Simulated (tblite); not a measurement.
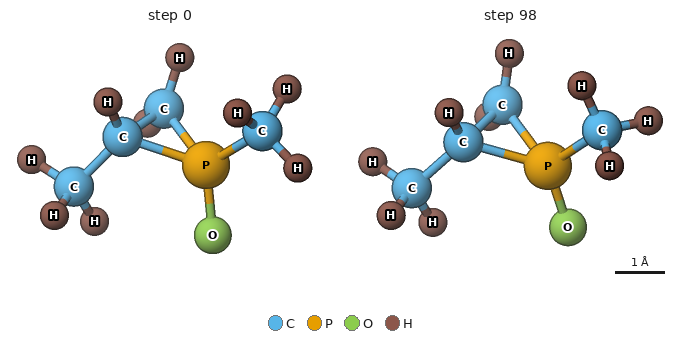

The structure of C4H9OP before (left) and after (right) a relaxation, at one scale.

The picture is a ball-and-stick view, seen at a tilt.

Theory: tblite 0.8.0, GFN2-xTB geometry optimisation, gas phase. 

### What changed between the two?

The atom that moves furthest after the best rigid fit is an H atom (0.79 Å). By element the largest moves are H 0.79 Å, O 0.47 Å, C 0.13 Å, P 0.08 Å. Among the contacts that change: C–C 1.507 → 1.567 Å, C–H 1.119 → 1.082 Å, O–P 1.502 → 1.469 Å, C–P 1.801 → 1.826 Å. Bond angles that change, for instance: C–P–O 113.8° → 123.2°, P–C–H 113.1° → 122.5°, H–C–H 117.9° → 113.2°. Groups turn about C–P by about 55°. After 98 geometry steps the energy has fallen by 9.95 kcal/mol. Cost: 0.44 s on 1 thread of Arm Neoverse V2, with other jobs on the host.
